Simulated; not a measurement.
## Is YCuAg in the AlB2 type a stable metal?

The plan: relax YCuAg in the AlB2 type, check its phonons, and, if the lattice is stable, compute its Eliashberg function and ρ(T).

Main program and level: unnamed code; DFT LDA, scalar-relativistic, plane waves, PAW.

The structure was built from a prototype and need not be the compound's stable phase.

**1. The structure**

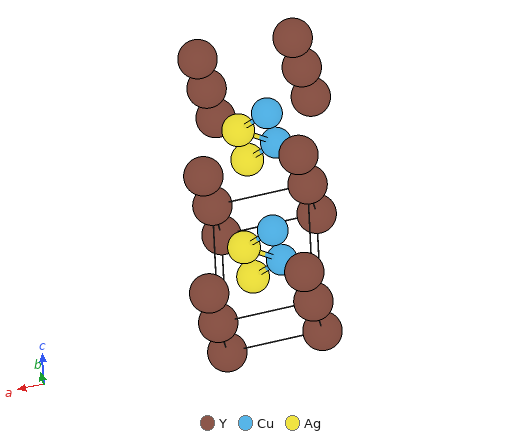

The starting structure, seen from a free direction (yttrium brown, copper blue, silver yellow). 1×2×2 cells are drawn. Some periodic images of atoms are drawn too.

**2. Relaxation**

Lattice constant and positions set the bands and the force constants, so the cell is relaxed first.

Input file input.yaml:

```yaml
crystal:
  lattice:
    - [4.0841, 0.0, 0.0]
    - [-2.04205, 3.53693, 0.0]
    - [0.0, 0.0, 4.2883]
  atoms:
    - { symbol: "Y", position: [0.0, 0.0, 0.0] }
    - { symbol: Cu, position: [0.33333333, 0.66666667, 0.5] }
    - { symbol: Ag, position: [0.66666667, 0.33333333, 0.5] }
kpoints:
  mp_grid: { grid: [9, 9, 8] }
hamiltonian:
  xc: lda
scf:
  occupations: { method: gaussian, width: 0.1 }
output:
  forces: true
  stress: true
  eigenvalues: true
relax:
  adjacent_minimum: "off"
  f_tol: 0.005
  max_steps: 80
  cell: { stress_tol: 0.05 }
```

Command:

```bash
> dft run input.yaml --threads 4 --pin off --max-ram 10240MiB --backend cpu --events-out ev --progress --plain --runs-dir out
```

Numbers of over 12 decimals in the logs are rounded to 6 here.

The log of the run:

```text
Engine: dft, x86_64-unknown-linux-gnu
Pseudopotentials: kind: paw
Pseudopotential: Y, paw, valence charge 11, recommended cutoff 420 eV (normal), Y.paw
Pseudopotential: Cu, paw, valence charge 19, recommended cutoff 420 eV (normal), Cu.paw
Pseudopotential: Ag, paw, valence charge 19, recommended cutoff 420 eV (normal), Ag.paw
Functional definition: SPW92
  exchange = slater_x
  correlation = pw_c
Crystal: 3 atoms, lattice volume = 61.945 Å³
Basis set: ecut = 420 eV, 1203 PW (Γ)
Bands: 30, of which v1, the nominal top of the filled ones, is band 25 counted from 1 (24 counted from 0)
Symmetry: 12 space group operations
Space group: P-6m2 (ITA 187), of the structure as read, at distance tolerance 4.0e-5 Å
k-points: 60 of 648 (time reversal used)
Non-local potential: Y, projectors of the file, l = 0: 3, l = 1: 2, l = 2: 2, l = 3: 1
Non-local potential: Cu, projectors of the file, l = 0: 3, l = 1: 2, l = 2: 3, l = 3: 1
Non-local potential: Ag, projectors of the file, l = 0: 3, l = 1: 2, l = 2: 2, l = 3: 1
PAW form: soft (Blöchl's): semilocal exchange-correlation on the pseudo side does not see the compensation charge
PAW frozen core: Y, regenerated for the run's functional, and the local potential with it (the file was generated under x = pbe(κ = 0.804, μ = 0.219515), c = pbe(β = 0.066725))
PAW frozen core: Cu, regenerated for the run's functional, and the local potential with it (the file was generated under x = pbe(κ = 0.804, μ = 0.219515), c = pbe(β = 0.066725))
PAW frozen core: Ag, regenerated for the run's functional, and the local potential with it (the file was generated under x = pbe(κ = 0.804, μ = 0.219515), c = pbe(β = 0.066725))
PAW one-centre angular grid: Y, 590 points (default); XC on 64 Gauss nodes
PAW one-centre angular grid: Cu, 590 points (default); XC on 64 Gauss nodes
PAW one-centre angular grid: Ag, 590 points (default); XC on 64 Gauss nodes
Initial density: superposition of atomic densities (neutral atoms: chi_scale 0, normalization atom), corrected by the library's trained network
Initial wavefunctions: pseudopotential atomic-orbital guess
Functional: x = slater, c = lda
SCF iter   1: F=—  HF=-17759.576475 eV  |F-HF|=—  |Δ(HF+E_count)|=         —  Δρ=1.38e-2  dr2=6.76e-2  ethr=1.77e-3  ⟨swp⟩=5.7  Hψ=6342  notcnv=0
preconditioner: auto → Kerker (q_TF=auto, 2.624 Å⁻¹)  [metal: Δε(μ)=0.010 eV  Ē_g=10.059 eV  σ=0.100 eV  W_gap=0.06  n_scr=20 (ndim 8)  ℏωp=26.3 eV  f_vac=0.000  D(μ)=2.98/eV (n_scr^D=22)]
SCF iter   2: F=—  HF=-17759.564120 eV  |F-HF|=—  |Δ(HF+E_count)|=   1.24e-2  Δρ=3.24e-3  dr2=4.03e-3  ethr=1.38e-4  ⟨swp⟩=2.1  Hψ=3191  notcnv=0  defer=12
SCF iter   3: F=—  HF=-17759.563102 eV  |F-HF|=—  |Δ(HF+E_count)|=   1.02e-3  Δρ=2.07e-3  dr2=1.14e-3  ethr=8.23e-6  ⟨swp⟩=2.0  Hψ=2514  notcnv=0  defer=12
SCF iter   4: F=—  HF=-17759.562873 eV  |F-HF|=—  |Δ(HF+E_count)|=   2.29e-4  Δρ=3.58e-4  dr2=6.57e-5  ethr=2.33e-6  ⟨swp⟩=2.5  Hψ=2839  notcnv=0  defer=13
SCF iter   5: F=—  HF=-17759.562868 eV  |F-HF|=—  |Δ(HF+E_count)|=   4.89e-6  Δρ=1.32e-4  dr2=1.17e-5  ethr=1.34e-7  ⟨swp⟩=2.1  Hψ=2534  notcnv=0  defer=13
SCF iter   6: F=—  HF=-17759.562867 eV  |F-HF|=—  |Δ(HF+E_count)|=   1.21e-6  Δρ=2.68e-5  dr2=5.26e-7  ethr=2.39e-8  ⟨swp⟩=2.6  Hψ=3030  notcnv=0  defer=13
SCF iter   7: F=—  HF=-17759.562868 eV  |F-HF|=—  |Δ(HF+E_count)|=   2.97e-7  Δρ=1.66e-5  dr2=1.82e-7  ethr=2.04e-10  ⟨swp⟩=7.2  Hψ=6860  notcnv=0
SCF iter   8: F=-17759.562868 eV  HF=-17759.562868 eV  |F-HF|=1.30e-8  |Δ(HF+E_count)|=   3.00e-8  Δρ=3.23e-6  dr2=9.58e-9  ethr=2.04e-10  ⟨swp⟩=4.9  Hψ=6600  notcnv=0
SCF 1 converged in 8 iterations: F = -17759.562868 eV  dr2 = 9.58e-9
  greatest PAW one-centre occupation: 1.003 electrons in one spin orbital (limit 2), on the Ag atom at site 2 (counted from 0), in its partial waves of l = 0
relax step   1: F+E_penalty+E_count = -17759.56286752 eV  Δ(F+E_penalty+E_count) = +0.000e0 eV  max|allowed force component| = 6.553e-17 eV/Å  Δτ_max = 0.0000 Å  P = -0.759 GPa  Ω = 61.945 Å³  (8 SCF iters, dr2 threshold 1.00e-7 eV, accepted)
Crystal: 3 atoms, lattice volume = 60.289 Å³
Basis set: ecut = 420 eV, 1177 PW (Γ)
Initial density: handed on by an earlier stage of this run
Initial wavefunctions: those handed on with the density
iter 1 solved again at ethr=1.22e-4 eV; its pass at ethr=3.10e-3 eV (dr2=5.99e-2 eV) is discarded
SCF iter   1: F=—  HF=-17759.795653 eV  |F-HF|=—  |Δ(HF+E_count)|=         —  Δρ=1.02e-2  dr2=6.01e-2  ethr=1.22e-4  ⟨swp⟩=1.6  Hψ=9573  notcnv=0
preconditioner: auto → Kerker (q_TF=auto, 2.636 Å⁻¹)  [metal: Δε(μ)=0.047 eV  Ē_g=10.147 eV  σ=0.100 eV  W_gap=0.25  n_scr=20 (ndim 8)  ℏωp=26.6 eV  f_vac=0.000  D(μ)=2.41/eV (n_scr^D=20)]
SCF iter   2: F=—  HF=-17759.786816 eV  |F-HF|=—  |Δ(HF+E_count)|=   8.84e-3  Δρ=2.93e-3  dr2=8.72e-3  ethr=1.22e-4  ⟨swp⟩=2.0  Hψ=2132  notcnv=0
SCF iter   3: F=—  HF=-17759.784505 eV  |F-HF|=—  |Δ(HF+E_count)|=   2.31e-3  Δρ=2.14e-3  dr2=3.85e-3  ethr=1.78e-5  ⟨swp⟩=2.0  Hψ=2195  notcnv=0
SCF iter   4: F=—  HF=-17759.783714 eV  |F-HF|=—  |Δ(HF+E_count)|=   7.91e-4  Δρ=5.33e-4  dr2=2.56e-4  ethr=7.87e-6  ⟨swp⟩=2.1  Hψ=2144  notcnv=0
SCF iter   5: F=—  HF=-17759.783659 eV  |F-HF|=—  |Δ(HF+E_count)|=   5.51e-5  Δρ=1.92e-4  dr2=2.55e-5  ethr=5.23e-7  ⟨swp⟩=2.0  Hψ=2452  notcnv=0
SCF iter   6: F=—  HF=-17759.783649 eV  |F-HF|=—  |Δ(HF+E_count)|=   1.07e-5  Δρ=5.24e-5  dr2=2.10e-6  ethr=5.20e-8  ⟨swp⟩=2.0  Hψ=2873  notcnv=0
SCF iter   7: F=-17759.783649 eV  HF=-17759.783649 eV  |F-HF|=1.58e-7  |Δ(HF+E_count)|=   3.55e-7  Δρ=1.92e-5  dr2=2.56e-7  ethr=6.12e-10  ⟨swp⟩=7.0  Hψ=9339  notcnv=0
SCF 2 converged in 7 iterations: F = -17759.783649 eV  dr2 = 2.56e-7
relax step   2: F+E_penalty+E_count = -17759.78364882 eV  Δ(F+E_penalty+E_count) = -2.208e-1 eV  max|allowed force component| = 1.334e-16 eV/Å  Δτ_max = 0.0000 Å  P = -0.171 GPa  Ω = 60.289 Å³  energy of the carried Pulay correction = +2.244e-4 eV  (7 SCF iters, dr2 threshold 3.00e-7 eV, accepted)
Crystal: 3 atoms, lattice volume = 59.551 Å³
Basis set: ecut = 420 eV, 1171 PW (Γ)
iter 1 solved again at ethr=4.34e-5 eV; its pass at ethr=3.10e-3 eV (dr2=2.13e-2 eV) is discarded
SCF iter   1: F=—  HF=-17759.980123 eV  |F-HF|=—  |Δ(HF+E_count)|=         —  Δρ=6.03e-3  dr2=2.14e-2  ethr=4.34e-5  ⟨swp⟩=2.1  Hψ=11235  notcnv=0
preconditioner: auto → Kerker (q_TF=auto, 2.641 Å⁻¹)  [metal: Δε(μ)=0.052 eV  Ē_g=10.218 eV  σ=0.100 eV  W_gap=0.28  n_scr=20 (ndim 8)  ℏωp=26.8 eV  f_vac=0.000  D(μ)=1.60/eV (n_scr^D=8)]
[...]
[... from here on, the SCF cycles and remarks between the steps are left out ...]
relax step   4: F+E_penalty+E_count = -17760.07541453 eV  Δ(F+E_penalty+E_count) = -1.004e-1 eV  max|allowed force component| = 7.787e-17 eV/Å  Δτ_max = 0.0000 Å  P = +1.343 GPa  Ω = 57.118 Å³  energy of the carried Pulay correction = +6.739e-4 eV  (7 SCF iters, dr2 threshold 3.00e-7 eV, accepted)
relax step   5: F+E_penalty+E_count = -17760.15056260 eV  Δ(F+E_penalty+E_count) = -7.515e-2 eV  max|allowed force component| = 3.392e-17 eV/Å  Δτ_max = 0.0000 Å  P = -0.900 GPa  Ω = 57.081 Å³  energy of the carried Pulay correction = +6.113e-4 eV  (7 SCF iters, dr2 threshold 3.00e-7 eV, accepted)
relax step   6: F+E_penalty+E_count = -17760.15196267 eV  Δ(F+E_penalty+E_count) = -1.400e-3 eV  max|allowed force component| = 3.469e-17 eV/Å  Δτ_max = 0.0000 Å  P = +0.333 GPa  Ω = 55.911 Å³  energy of the carried Pulay correction = +8.035e-4 eV  (7 SCF iters, dr2 threshold 3.00e-7 eV, accepted)
relax step   7: F+E_penalty+E_count = -17760.15421683 eV  Δ(F+E_penalty+E_count) = -2.254e-3 eV  max|allowed force component| = 3.238e-17 eV/Å  Δτ_max = 0.0000 Å  P = +0.093 GPa  Ω = 56.226 Å³  energy of the carried Pulay correction = +7.542e-4 eV  (6 SCF iters, dr2 threshold 3.00e-7 eV, accepted)
relax step   8: F+E_penalty+E_count = -17760.15435014 eV  Δ(F+E_penalty+E_count) = -1.333e-4 eV  max|allowed force component| = 3.547e-17 eV/Å  Δτ_max = 0.0000 Å  P = +0.001 GPa  Ω = 56.340 Å³  energy of the carried Pulay correction = +7.364e-4 eV  (6 SCF iters, dr2 threshold 1.71e-7 eV, accepted)
relax step   9: F+E_penalty+E_count = -17760.15526552 eV  Δ(F+E_penalty+E_count) = -9.154e-4 eV  max|allowed force component| = 3.547e-17 eV/Å  Δτ_max = 0.0000 Å  P = +0.053 GPa  Ω = 56.340 Å³  stress off target by 9.50e-2 GPa  SCF on the basis re-selected at this cell (its energy is not comparable with the rows above)  (8 SCF iters)
relax step  10: F+E_penalty+E_count = -17760.15528494 eV  Δ(F+E_penalty+E_count) = -1.942e-5 eV  max|allowed force component| = 3.161e-17 eV/Å  Δτ_max = 0.0000 Å  P = -0.009 GPa  Ω = 56.354 Å³  energy of the carried Pulay correction = -3.790e-6 eV  (6 SCF iters, dr2 threshold 2.25e-8 eV, accepted)
iter 1 solved again at ethr=1.84e-8 eV; its pass at ethr=3.10e-3 eV (dr2=9.03e-6 eV) is discarded
SCF iter   1: F=—  HF=-17760.155286 eV  |F-HF|=—  |Δ(HF+E_count)|=         —  Δρ=1.09e-6  dr2=4.10e-10  ethr=1.84e-8  ⟨swp⟩=3.6  Hψ=11325  notcnv=0
eigensolver tolerance schedule: the retry pair's looser diagonalisation over-reported the residual by 22044.42 of it (diagonalisation noise at 0.15 of the residual, at the tolerance the schedule requests for it); recorded, not acted on — ethr = c·dr2/N_el stays at c = 1.0e-1
preconditioner: auto → Kerker (q_TF=auto, 2.665 Å⁻¹)  [metal: Δε(μ)=0.028 eV  Ē_g=10.419 eV  σ=0.100 eV  W_gap=0.15  n_scr=20 (ndim 8)  ℏωp=27.5 eV  f_vac=0.000  D(μ)=2.32/eV (n_scr^D=20)]
SCF iter   2: F=—  HF=-17760.155288 eV  |F-HF|=—  |Δ(HF+E_count)|=   1.28e-6  Δρ=7.67e-7  dr2=1.76e-10  ethr=1.00e-12  ⟨swp⟩=3.0  Hψ=4400  notcnv=0
SCF iter   3: F=—  HF=-17760.155288 eV  |F-HF|=—  |Δ(HF+E_count)|=    0.00e0  Δρ=2.80e-7  dr2=3.50e-11  ethr=1.00e-12  ⟨swp⟩=1.0  Hψ=1800  notcnv=0
iter 4 did not close the SCF: its close was put off for the readings that it lacked (scf_convergence_deferred on its scf_iter line)
SCF iter   4: F=-17760.155288 eV  HF=-17760.155288 eV  |F-HF|=0.00e0  |Δ(HF+E_count)|=  7.28e-12  Δρ=5.94e-8  dr2=2.56e-12  ethr=1.00e-12  ⟨swp⟩=1.0  Hψ=1800  notcnv=0
iter 5 did not close the SCF: its close was put off for the readings that it lacked (scf_convergence_deferred on its scf_iter line)
SCF iter   5: F=-17760.155288 eV  HF=-17760.155288 eV  |F-HF|=0.00e0  |Δ(HF+E_count)|=    0.00e0  Δρ=6.49e-8  dr2=2.23e-12  ethr=1.00e-12  ⟨swp⟩=1.0  Hψ=1800  notcnv=0
iter 6 did not close the SCF: its close was put off for the readings that it lacked (scf_convergence_deferred on its scf_iter line)
SCF iter   6: F=-17760.155288 eV  HF=-17760.155288 eV  |F-HF|=0.00e0  |Δ(HF+E_count)|=    0.00e0  Δρ=4.07e-8  dr2=5.90e-13  ethr=1.00e-12  ⟨swp⟩=1.0  Hψ=1800  notcnv=0
iter 7 did not close the SCF: its close was put off for the readings that it lacked (scf_convergence_deferred on its scf_iter line)
SCF iter   7: F=-17760.155288 eV  HF=-17760.155288 eV  |F-HF|=3.64e-12  |Δ(HF+E_count)|=  3.64e-12  Δρ=8.52e-9  dr2=3.29e-14  ethr=1.00e-12  ⟨swp⟩=1.0  Hψ=1800  notcnv=0
SCF iter   8: F=-17760.155288 eV  HF=-17760.155288 eV  |F-HF|=0.00e0  |Δ(HF+E_count)|=    0.00e0  Δρ=3.49e-9  dr2=5.40e-15  ethr=1.00e-12  ⟨swp⟩=2.2  Hψ=5323  notcnv=0
SCF 11 converged in 8 iterations: F = -17760.155288 eV  dr2 = 5.40e-15
relax step  11: F+E_penalty+E_count = -17760.15528755 eV  Δ(F+E_penalty+E_count) = -2.608e-6 eV  max|allowed force component| = 3.161e-17 eV/Å  Δτ_max = 0.0000 Å  P = -0.009 GPa  Ω = 56.354 Å³  stress off target by 1.05e-2 GPa  SCF on the basis re-selected at this cell (its energy is not comparable with the rows above)  (8 SCF iters)
basis re-selected at this cell: Δ(F+E_penalty+E_count) = -2.608e-6 eV, ΔP = +0.000 GPa vs the last step (what re-selecting the basis moved, of the pressure what is left beyond the Pulay correction that the steps carried, after the strain that the cell walked since its last selection, with what the two solves' SCF thresholds leave and, on support functions, any second-order correction that the steps lacked; it is no m [...]
SCF converged after 8 iterations
Free energy (F): -17760.155288 eV
Harris-Foulkes:  -17760.155288 eV  (|F-HF|=0.00e0)
Internal energy: -17760.143703 eV  (E = F + TS)
E sigma→0 (E₀):  -17760.149495 eV
Entropy (-TS):   -0.011584 eV (-3.861 meV/atom)
Fermi energy:    14.276058 eV
--- Per-component energies (eV) ---
  E_band       = -780.183560
  E_kinetic    = 1136.601425
  E_local      = -8201.832046  (includes V_loc(G=0)·N_el)
  E_nonlocal   = 530.577232
  E_hartree    = 3612.061952
  E_xc         = -446.748722
  E_vxc        = -551.644974  (∫ρ·V_xc dr)
  E_paw        = -8085.362551  (= ΣΔE_a)
  E_vpaw       = -918.009549  (= ΣTr[D̂ρ^β])
  E_aug_tail   = 0.000452  (compensation charges beyond the density's cutoff)
  E_ewald      = -6306.945498
  E_core_change = 1.504053  (= ΣΔE_core)
  E_smearing   = -0.011584  (= −TS)
  E_closure    = -0.000000  (closes the sum)
  Σ components = -17760.155288   (vs F -17760.155288, Δ=0.00e0)
--- Forces (eV/Å), atoms counted from 1 ---
  atom   1  Y     -0.00000000    -0.00000000     0.00000000
  atom   2  Cu    -0.00000000    -0.00000000     0.00000000
  atom   3  Ag     0.00000000     0.00000000     0.00000000
  max |Σ_I F_I| component: 5.78e-17 eV/Å
--- Stress (GPa, compression-positive) ---
       -0.010524      -0.000000       0.000000
       -0.000000      -0.010524       0.000000
        0.000000       0.000000      -0.004529
  P = ⅓ Tr σ = -0.0085 GPa (-0.085 kbar)
--- Band table (eV; the first three rows and the last of 60) ---
  k-point 0: bands = [... 21 lower, 11.4959, 11.4959, 14.3303, 14.3303, 14.7971, 18.3704, 18.3704, 19.1634, ... 1 higher]
  k-point 1: bands = [... 21 lower, 11.4786, 11.4786, 14.6326, 14.6326, 14.9903, 17.8287, 17.8287, 18.9910, ... 1 higher]
  k-point 2: bands = [... 21 lower, 11.4382, 11.4382, 14.8193, 15.4303, 15.4303, 17.0457, 17.0457, 18.1253, ... 1 higher]
  k-point 59: bands = [... 21 lower, 11.9594, 11.9901, 12.1561, 14.2902, 14.3435, 15.1029, 18.3237, 19.5931, ... 1 higher]
--- Relaxed structure (9 steps of the walk, 9 accepted, 2 SCFs on fresh bases) ---
  F+E_penalty+E_count = -17760.15528755 eV   max|allowed force component| = 3.161e-17 eV/Å   (the final SCF, on the basis selected at the relaxed cell)
  cell:  # Å, volume = 56.3542 Å³
    - [4.372230, 0, 0.0]
    - [-2.186115, 3.786463, 0.0]
    - [0.0, 0.0, 3.404001]
  atoms:
    - { symbol: Y, position: [0, 0, 0.0] }
    - { symbol: Cu, position: [0.333333, 0.666667, 0.5] }
    - { symbol: Ag, position: [0.666667, 0.333333, 0.5] }
```

It took 49 s on 4 threads of Intel Xeon Platinum 8488C (Sapphire Rapids), shared host; peak memory 0.57 GiB.

The steps of the relaxation:

```csv
step,energy less that of the first step (eV),largest force component (eV/Å),pressure (GPa),volume (Å³)
1,0.0000,0.0000,-0.76,61.95
2,-0.2208,0.0000,-0.17,60.29
3,-0.4122,0.0000,-1.14,59.55
4,-0.5125,0.0000,1.34,57.12
5,-0.5877,0.0000,-0.90,57.08
6,-0.5891,0.0000,0.33,55.91
7,-0.5913,0.0000,0.09,56.23
8,-0.5915,0.0000,0.00,56.34
9*,-0.5924,0.0000,0.05,56.34
10,-0.5924,0.0000,-0.01,56.35
11*,-0.5924,0.0000,-0.01,56.35
```

Relaxation steps marked * repeat the geometry before them on a plane-wave basis chosen anew for their cell, so energy and pressure can jump there.

Forces are held to the 12 operations that the run works with; a distortion that breaks them can't arise in this run.

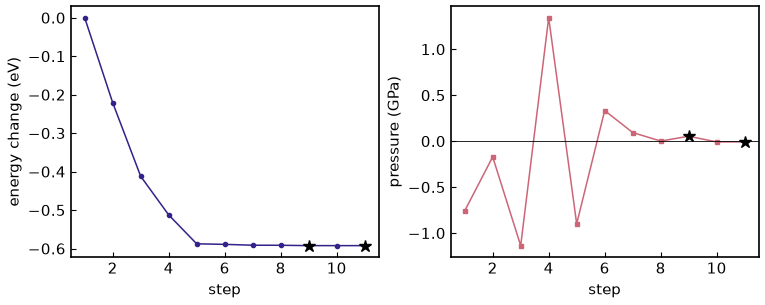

Energy and pressure along the relaxation. Stars mark steps on a basis chosen anew.

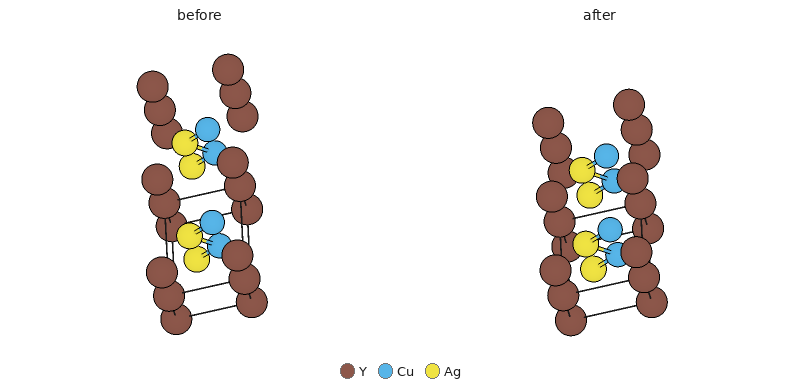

Before and after, at one scale.

```csv
cell as run,before,after,change
a (Å),4.084,4.372,+7.1 %
b (Å),4.084,4.372,+7.1 %
c (Å),4.288,3.404,-20.6 %
volume (Å³/atom),20.65,18.78,-9.0 %
```

The relaxed structure:

```
Y Cu Ag
1.0
     4.37223    0.00000    0.00000
    -2.18612    3.78646    0.00000
     0.00000    0.00000    3.40400
Y Cu Ag
1 1 1
Direct
  0.00000 0.00000 0.00000
  0.33333 0.66667 0.50000
  0.66667 0.33333 0.50000
```

Numbers from this step:

| Quantity | Value |
| --- | --- |
| pressure | -0.008525 GPa |
| volume per atom | 18.78 Å³/atom |
| metallic on mesh | yes |
| gap on the k-mesh | 0 eV |

The largest force is now zero by symmetry and the largest stress component 0.011 GPa.

**3. Relaxation**

The relaxation is repeated from the new cell as a check.

input.yaml, the sections that differ from step 2:

```yaml
crystal:
  lattice:
    - [4.3722304945, 0.0, 0.0]
    - [-2.1861152473, 3.7864626795, 0.0]
    - [0.0, 0.0, 3.4040009655]
  atoms:
    - { symbol: "Y", position: [0.0, 0.0, 0.0] }
    - { symbol: Cu, position: [0.3333333333, 0.6666666667, 0.5] }
    - { symbol: Ag, position: [0.6666666667, 0.3333333333, 0.5] }
# kpoints, hamiltonian, scf, output, relax: as in step 2
```

The log of the run:

```text
[the first part of the log is left out]
  E_paw        = -8085.362551  (= ΣΔE_a)
  E_vpaw       = -918.009561  (= ΣTr[D̂ρ^β])
  E_aug_tail   = 0.000452  (compensation charges beyond the density's cutoff)
  E_ewald      = -6306.945498
  E_core_change = 1.504053  (= ΣΔE_core)
  E_smearing   = -0.011584  (= −TS)
  E_closure    = 0.000000  (closes the sum)
  Σ components = -17760.155288   (vs F -17760.155288, Δ=0.00e0)
[...]
--- Stress (GPa, compression-positive) ---
       -0.010522       0.000000       0.000000
       -0.000000      -0.010522       0.000000
        0.000000       0.000000      -0.004526
  P = ⅓ Tr σ = -0.0085 GPa (-0.085 kbar)
--- Band table (eV; the first three rows and the last of 60) ---
[...]
--- Relaxed structure (1 steps of the walk, 1 accepted, 1 SCFs on fresh bases) ---
[...]
cell:  # Å, volume = 56.3542 Å³
    - [4.372230, 2.8867431909683804e-11, 0.0]
    - [-2.186115, 3.786463, 0.0]
    - [0.0, 0.0, 3.4040009655]
  atoms:
    - { symbol: Y, position: [0.0, 0.0, 0.0] }
    - { symbol: Cu, position: [0.333333, 0.666667, 0.5] }
    - { symbol: Ag, position: [0.666667, 0.333333, 0.5] }
```

It took 3.8 s on 4 threads; peak memory 0.55 GiB; 14 s of CPU time.

Little changed from the start: no atom moved by 0.005 Å and no cell edge by 0.1 %.

This step gave:

- pressure: -0.008523 GPa

The largest force is now zero by symmetry and the largest stress component 0.011 GPa.

(Part 1 of 2 ends here.)

[Logs are printed without paths, hosts, clocks, repeated set-up lines and the standing remarks that a program may print on its own settings, such as how far it seeks lower states.]

[Hosts, paths, dates, database ids (printed as entryN), source tags and the programs' standing remarks are cut or masked in the printed files.]
